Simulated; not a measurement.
CH₆AlF

```csv
atom,x (Å),y (Å),z (Å)
Al,0.0261,0.1120,0.0057
H,0.1063,-0.1221,1.6524
C,1.7136,-0.0251,-0.9690
H,1.9486,-1.0836,-1.1840
H,1.6774,0.4953,-1.9414
H,2.5631,0.3845,-0.3967
H,-1.4042,-0.1345,-0.6256
F,-0.0634,1.9651,0.8721
H,0.0053,1.3065,1.6126
```

These are results of an electronic-structure code, RKS B3LYP-D4/def2-SVP, not measurements.

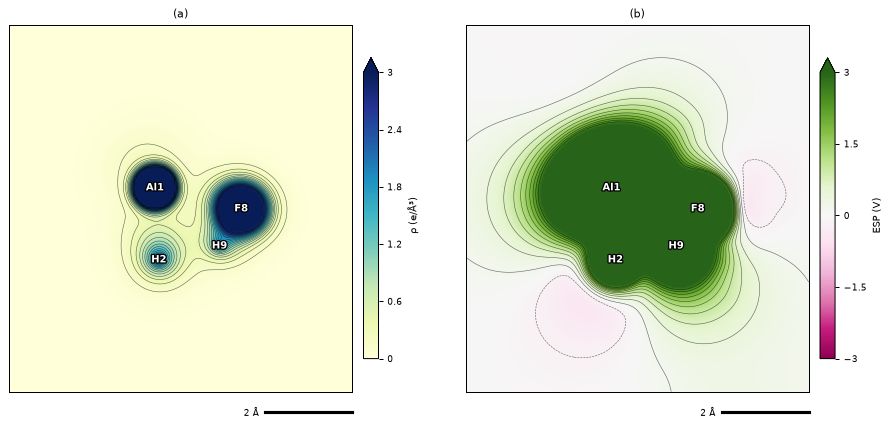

Figure 1. (a) electron density; (b) molecular electrostatic potential on the plane of atoms H2, Al1 and F8.

**Read the bonding off the picture.**

Atoms in the plane: Al, H and F.
Al–F (2.05 Å): ρ at the midpoint is about 0.31 e/Å³.
F–H (0.99 Å): ρ is about 4 e/Å³ halfway.
In this plane, outside the dense part of the molecule, the potential is most negative (−0.4 V) near H2.

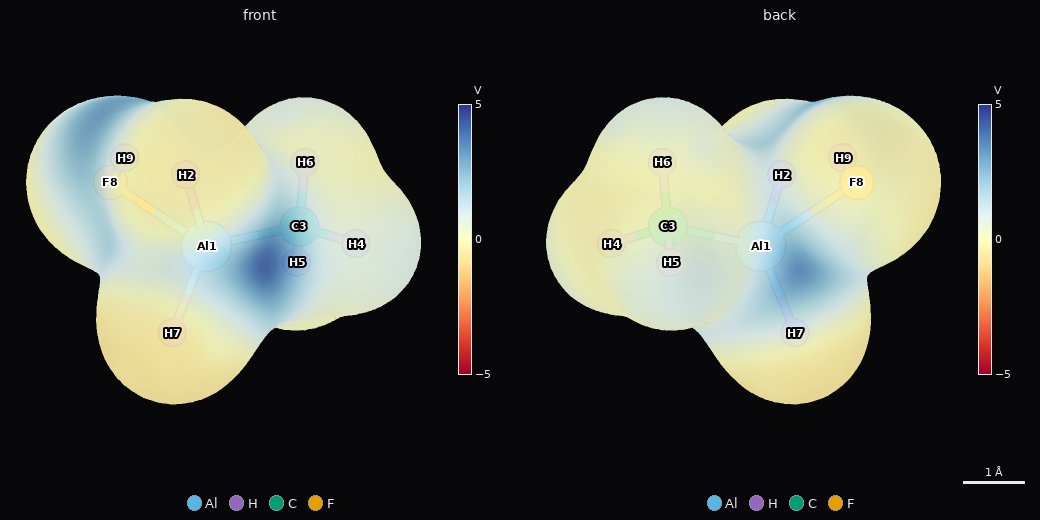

Figure 2. The molecular electrostatic potential painted on the density surface at 0.004 e/bohr³, seen from the front and from behind; the colour scale runs from red (negative) to blue (positive).

**Where is the surface potential most negative and most positive?**

The most negative region (about −0.6 V) lies over H7, the most positive (about +3.9 V) over Al1.

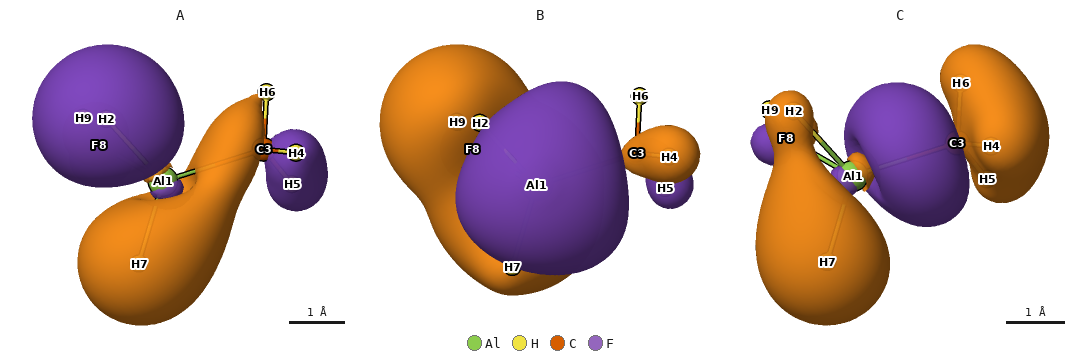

Figure 3. Three frontier orbitals at ±0.08 Å⁻³ᐟ² (orange and purple are the two phases), in no order.

**Order the three orbitals by energy and name them.**

A is the HOMO−1 (−8.22 eV). Its weight (Hirshfeld) is mainly on H2 (about 35 %), Al1 (about 30 %), H7 (about 20 %) and F8 (about 5 %). C is the HOMO (−7.80 eV). By Hirshfeld shares it lies mainly on C3 (about 40 %), Al1 (about 25 %) and H7 (about 20 %). B is the LUMO (−0.49 eV). Its weight (Hirshfeld) is mainly on Al1 (about 55 %), F8 (about 10 %), H9 (about 10 %) and H2 (about 5 %).

**What is the HOMO–LUMO gap?**

7.31 eV between the orbital energies.

The B3LYP-D4/def2-SVP relaxation behind this (9 atoms in its input) needed 16 s of wall time on one thread of Intel Xeon 6975P-C (Granite Rapids), with a peak memory of 0.16 GiB. Command: `dft run input.yaml --threads 1 --pin off --max-ram 2048MiB --backend cpu --events-out ev --progress --plain --runs-dir out`. The host was shared, so the time is rough. The program was a development build.
